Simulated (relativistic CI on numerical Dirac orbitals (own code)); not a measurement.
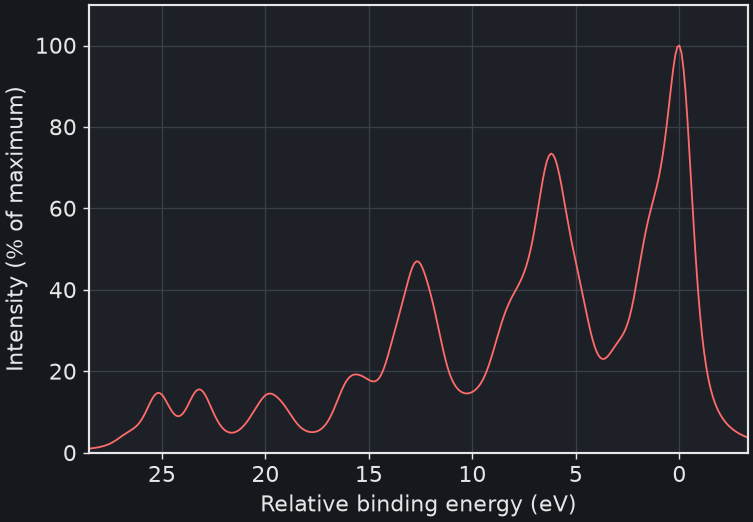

3p photoemission of nominal Ni²⁺ (d⁸) with U_dd = 7.1, U_pd = 8.6, 10Dq = 1.45 (ligand 0.4), V(eg) = 1.6, V(t2g) = −0.84 eV, final-state hopping scaled by 0.9. Charge-transfer multiplet model of a cubic metal–ligand cluster, up to 2 ligand holes (L), atomic integrals computed for Dirac–Coulomb–Breit ions and scaled by 0.9, 300 K, Voigt broadening (Lorentzian 0.9 eV, Gaussian 0.8 eV). Energies are counted from the highest peak in the lower part of the range.

**Estimate the charge-transfer energy Δ and the make-up of the ground state.**

Δ = 0.5 eV, below U_dd, on the charge-transfer side of the Zaanen–Sawatzky–Allen scheme. The ground state is 70 % d⁸, 29 % d⁹L and 1 % d¹⁰L², with 8.31 d electrons and S = 1.00. The main maxima lie at 0.0 eV (100), 6.2 eV (73), 12.7 eV (47), 15.6 eV (19), 19.8 eV (15), 23.2 eV (16) and 25.2 eV (15), heights in % of the largest.
